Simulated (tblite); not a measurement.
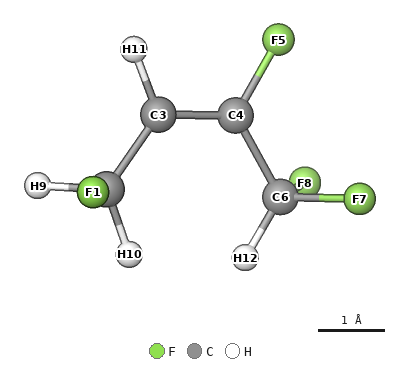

This is the input geometry for a relaxation of C₄H₄F₄. Style: ball-and-stick. Shown at a tilt.

Theory: GFN2-xTB geometry optimisation, gas phase in tblite.

```xyz
12

F     2.4467   -0.7990   -0.4746
C     1.4646   -0.3910    0.4326
C     0.7274    0.7072   -0.1211
C    -0.5751    0.7321   -0.3640
F    -1.1633    1.8441   -0.8922
C    -1.4921   -0.4104   -0.0713
F    -2.0553   -0.7697   -1.3022
F    -2.5521    0.1266    0.6347
H     2.0629   -0.0973    1.3611
H     0.9196   -1.2924    0.7551
H     1.2675    1.6277   -0.3915
H    -1.0494   -1.2786    0.4073
```

Question: What does the optimiser find from here?

Answer: The largest move after the best rigid fit is that of F7, 2.78 Å. Largest moves by element: F 2.78 Å, H 2.16 Å, C 0.24 Å. Some distances before and after: C2–C3 1.434 → 1.493 Å, C2–H9 1.143 → 1.097 Å, C6–F7 1.401 → 1.357 Å, F1–C2 1.398 → 1.368 Å. Bond angles that change, for instance: C3–C2–H10 119.0° → 111.7°, H9–C2–H10 103.4° → 109.4°, C4–C6–F7 105.7° → 110.9°. Among other motions, groups turn about C4–C6 by about 175°, C2–C3 by about 60°. Over 178 geometry steps the energy falls by 13.8 kcal/mol.

History of the run:

| step | E − E(0), kcal/mol |
| --- | --- |
| 0 | 0.00 |
| 1 | -4.99 |
| 2 | -5.76 |
| 3 | -6.57 |
| 4 | -7.01 |
| 5 | -7.12 |
| 6 | -7.23 |
| 7 | -7.30 |
| 8 | -7.35 |
| 9 | -7.36 |
| 10 | -7.38 |
| 19 | -7.48 |
| 28 | -7.50 |
| 37 | -7.59 |
| 45 | -7.93 |
| 54 | -8.27 |
| 63 | -8.77 |
| 72 | -9.04 |
| 81 | -9.20 |
| 90 | -9.40 |
| 98 | -9.52 |
| 107 | -10.30 |
| 116 | -11.42 |
| 125 | -12.35 |
| 134 | -12.81 |
| 143 | -13.14 |
| 151 | -13.24 |
| 160 | -13.60 |
| 169 | -13.81 |
| 178 | -13.85 |

The structure at the end:

```xyz
12

F     2.7968   -0.2891    0.2422
C     1.4436   -0.4756    0.3079
C     0.7412    0.6751   -0.3337
C    -0.5748    0.7757   -0.4389
F    -1.1449    1.8439   -1.0305
C    -1.5845   -0.2263    0.0571
F    -1.4510   -0.4281    1.3922
F    -1.3860   -1.4400   -0.5157
H     1.1833   -0.5673    1.3696
H     1.2245   -1.4211   -0.2031
H     1.3712    1.4602   -0.7264
H    -2.6176    0.0919   -0.1467
```

After the run, drawn alike:

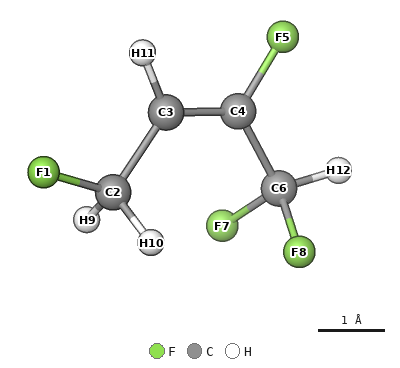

The GFN2-xTB geometry optimisation behind this (12 atoms in its input) needed 1.5 s of wall time on one thread of Arm Neoverse N1, with a peak memory of 0.18 GiB. The host was shared, so the time is rough.
